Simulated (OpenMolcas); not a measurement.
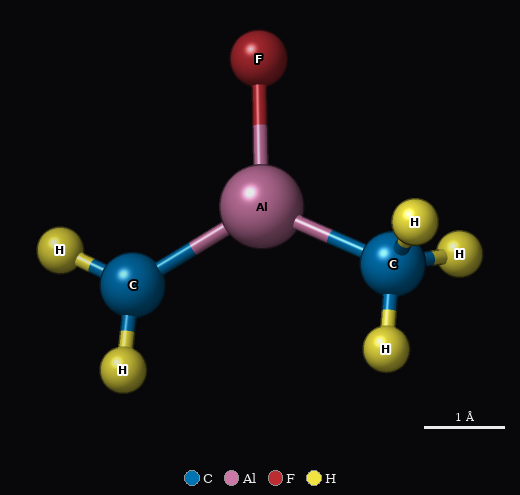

Fig. 1: The structure (ball-and-stick view, seen at a tilt). Sticks mark near contacts. Bond lengths as drawn: Al–C 1.92 to 1.94 Å, Al–F 1.91 Å and C–H 1.09 Å.

# C2H5AlF: single-point calculation (part 1 of 2)

System: C2H5AlF, multiplicity 2, SMILES [CH2][Al]([CH3])[F].
Method: NEVPT2/def2-SVP (OpenMolcas 26.06).

A bond length was changed on purpose from its optimised value.

Input file
```
&gateway
baslib=$CurrDir
coord=mol.xyz
basis=def2-SVP
group=NoSym
&seward
&rasscf
fileorb=$CurrDir/step2.RasOrb
spin=2
nactel=9 0 0
inactive=15
ras2=9
orblisting=Nothing
&caspt2
sc-nevpt2
frozen=8
```

File mol.xyz
```
9

C     -0.665343     1.734585    -0.620796
Al    -0.091743    -0.081615    -0.397296
C      0.628157    -0.855215     1.228504
F     -0.253200    -1.209400    -1.924700
H     -1.065743     2.136285    -1.549596
H     -0.627943     2.483885     0.168204
H      0.011757    -1.692715     1.569804
H      1.632257    -1.256315     1.059304
H      0.688957    -0.129215     2.042904
```

Run as:
```bash
export MOLCAS_MEM=1860
pymolcas step5.inp > step5.log
```

What the program printed
```
--- Start Module: gateway ---

                                              &GATEWAY

                       available to each process: 1.9 GB of memory, 1 thread

 Basis Set     1 Label: C.DEF2-SVP
 Basis set is read from library:.
 basistype.tbl is not found

 Basis Set     2 Label: AL.DEF2-SVP
 Basis set is read from library:.
 basistype.tbl is not found

 Basis Set     3 Label: C.DEF2-SVP
 Basis set is read from library:.
 basistype.tbl is not found

 Basis Set     4 Label: F.DEF2-SVP
 Basis set is read from library:.
 basistype.tbl is not found

 Basis Set     5 Label: H.DEF2-SVP
 Basis set is read from library:.
 basistype.tbl is not found

++    Symmetry information:
      ---------------------

                    Character Table for C1

                             E
                    a        1  x, y, xy, Rz, z, xz, Ry, yz, Rx, I
--

++    Basis set information:
      ----------------------

      Basis set label: C.DEF2-SVP.........

      Electronic valence basis set:
      ------------------
      Associated Effective Charge   6.000000 au
      Associated Actual Charge      6.000000 au
      Nuclear Model: Point charge

      Shell  nPrim  nBasis  Cartesian Spherical Contaminant
         s       7       3        X
         p       4       2        X
         d       1       1                 X

      Basis set label: AL.DEF2-SVP.........

      Electronic valence basis set:
      ------------------
      Associated Effective Charge  13.000000 au
      Associated Actual Charge     13.000000 au
      Nuclear Model: Point charge

      Shell  nPrim  nBasis  Cartesian Spherical Contaminant
         s      10       4        X
         p       7       3        X
         d       1       1                 X

      Basis set label: C.DEF2-SVP.........

      Electronic valence basis set:
      ------------------
      Associated Effective Charge   6.000000 au
      Associated Actual Charge      6.000000 au
      Nuclear Model: Point charge

      Shell  nPrim  nBasis  Cartesian Spherical Contaminant
         s       7       3        X
         p       4       2        X
         d       1       1                 X

      Basis set label: F.DEF2-SVP.........

      Electronic valence basis set:
      ------------------
      Associated Effective Charge   9.000000 au
      Associated Actual Charge      9.000000 au
      Nuclear Model: Point charge

      Shell  nPrim  nBasis  Cartesian Spherical Contaminant
         s       7       3        X
         p       4       2        X
         d       1       1                 X

      Basis set label: H.DEF2-SVP.........

      Electronic valence basis set:
      ------------------
      Associated Effective Charge   1.000000 au
      Associated Actual Charge      1.000000 au
      Nuclear Model: Point charge

      Shell  nPrim  nBasis  Cartesian Spherical Contaminant
         s       4       2        X
         p       1       1        X
--

++    Molecular structure info:
      -------------------------

                    ************************************************
                    **** Cartesian Coordinates / bohr, angstrom ****
                    ************************************************

     Center  Label                x              y              z                     x              y              z
        1      C1              -1.257316       3.277891      -1.173134             -0.665343       1.734585      -0.620796
        2      AL2             -0.173369      -0.154230      -0.750781             -0.091743      -0.081615      -0.397296
        3      C3               1.187045      -1.616122       2.321536              0.628157      -0.855215       1.228504
        4      F4              -0.478479      -2.285435      -3.637156             -0.253200      -1.209400      -1.924700
        5      H5              -2.013962       4.036994      -2.928312             -1.065743       2.136285      -1.549596
        6      H6              -1.186640       4.693862       0.317859             -0.627943       2.483885       0.168204
        7      H7               0.022218      -3.198768       2.966500              0.011757      -1.692715       1.569804
        8      H8               3.084519      -2.374091       2.001794              1.632257      -1.256315       1.059304
        9      H9               1.301940      -0.244181       3.860529              0.688957      -0.129215       2.042904

                    ***************************************
                    *    InterNuclear Distances / bohr    *
                    ***************************************

               1 C1            2 AL2           3 C3            4 F4            5 H5            6 H6
    1 C1       0.000000
    2 AL2      3.623917        0.000000
    3 C3       6.491455        3.664285        0.000000
    4 F4       6.134214        3.600873        6.223179        0.000000
    5 H5       2.056550        5.069101        8.352549        6.544713        0.000000
    6 H6       2.057434        5.066824        7.033136        8.053212        3.413732        0.000000
    7 H7       7.792360        4.808912        2.068228        6.685293        9.552543        8.412505
    8 H8       7.802346        4.808148        2.068129        6.670875        9.560464        8.428191
    9 H9       6.655265        4.842397        2.064927        7.971944        8.684010        6.567177

               7 H7            8 H8            9 H9
    7 H7       0.000000
    8 H8       3.314881        0.000000
    9 H9       3.341641        3.342005        0.000000

                    *******************************************
                    *    InterNuclear Distances / angstrom    *
                    *******************************************

               1 C1            2 AL2           3 C3            4 F4            5 H5            6 H6
    1 C1       0.000000
    2 AL2      1.917694        0.000000
    3 C3       3.435130        1.939056        0.000000
    4 F4       3.246086        1.905500        3.293165        0.000000
    5 H5       1.088280        2.682453        4.419978        3.463313        0.000000
    6 H6       1.088747        2.681248        3.721775        4.261576        1.806469        0.000000
    7 H7       4.123540        2.544767        1.094459        3.537705        5.054988        4.451706
    8 H8       4.128824        2.544362        1.094407        3.530075        5.059180        4.460007
    9 H9       3.521814        2.562486        1.092712        4.218571        4.595380        3.475200

               7 H7            8 H8            9 H9
    7 H7       0.000000
    8 H8       1.754159        0.000000
    9 H9       1.768320        1.768513        0.000000

                    **************************************
                    *    Valence Bond Angles / degree    *
                    **************************************
                          Atom centers                 Phi
                      5 H5       1 C1       6 H6       112.15
                      7 H7       3 C3       8 H8       106.53
                      7 H7       3 C3       9 H9       107.90
                      8 H8       3 C3       9 H9       107.92
--

            Nuclear Potential Energy            138.32835436 au

--- Stop Module: gateway /rc=_RC_ALL_IS_WELL_ ---

--- Start Module: seward ---

                                              &SEWARD

                       available to each process: 1.9 GB of memory, 1 thread

               SEWARD will generate:
                  Multipole Moment integrals up to order  2
                  Kinetic Energy integrals
                  Nuclear Attraction integrals (point charge)
                  One-Electron Hamiltonian integrals
                  Velocity integrals
                  Orbital angular momentum around ( -0.1785  -0.3293  -0.9239 )
                  Velocity quadrupole around ( -0.1785  -0.3293  -0.9239 )
                  Two-Electron Repulsion integrals

                   Integrals are discarded if absolute value <: 1.00E-14
                   Integral cutoff threshold is set to       <: 1.00E-16

            Nuclear Potential Energy            138.32835436 au

      Basis set specifications :
      Symmetry species         a
      Basis functions           85

--- Stop Module: seward /rc=_RC_ALL_IS_WELL_ ---
--- Module seward spent 1 second ---

--- Start Module: rasscf ---

                                              &RASSCF

                       available to each process: 1.9 GB of memory, 1 thread

      Header of the ONEINT file:
      --------------------------

      OrdInt status: non-squared

      Cartesian coordinates in angstrom:
      -----------------------------------------------------
      No.  Label        X            Y            Z
      -----------------------------------------------------
       1   C1        -0.66534300   1.73458500  -0.62079600
       2   AL2       -0.09174300  -0.08161500  -0.39729600
       3   C3         0.62815700  -0.85521500   1.22850400
       4   F4        -0.25320000  -1.20940000  -1.92470000
       5   H5        -1.06574300   2.13628500  -1.54959600
       6   H6        -0.62794300   2.48388500   0.16820400
       7   H7         0.01175700  -1.69271500   1.56980400
       8   H8         1.63225700  -1.25631500   1.05930400
       9   H9         0.68895700  -0.12921500   2.04290400
      -----------------------------------------------------
      Nuclear repulsion energy =  138.32835436

++    Wave function specifications:
      -----------------------------

      Number of closed shell electrons          30
      Number of electrons in active shells       9
      Max number of holes in RAS1 space          0
      Max nr of electrons in RAS3 space          0
      Number of inactive orbitals               15
      Number of active orbitals                  9
      Number of secondary orbitals              61
      Spin quantum number                      0.5
      State symmetry                             1
--

++    Orbital specifications:
      -----------------------

      Symmetry species                           1
                                                 a
      Frozen orbitals                            0
      Inactive orbitals                         15
      Active orbitals                            9
      RAS1 orbitals                              0
      RAS2 orbitals                              9
      RAS3 orbitals                              0
      Secondary orbitals                        61
      Deleted orbitals                           0
      Number of basis functions                 85
--

++    CI expansion specifications:
      ----------------------------

      Number of CSFs                          8820
      Number of determinants                 15876
      Number of root(s) required                 1
      Root chosen for geometry opt.              1
      CI root used                               1

      highest root included in the CI            1
      max. size of the explicit Hamiltonian    200
--

++    Optimization specifications:
      ----------------------------
```

The OpenMolcas run behind this (9 atoms in its input) took 9 s of wall time on one thread of Intel Xeon 6975P-C (Granite Rapids). The host was shared, so the time is rough.
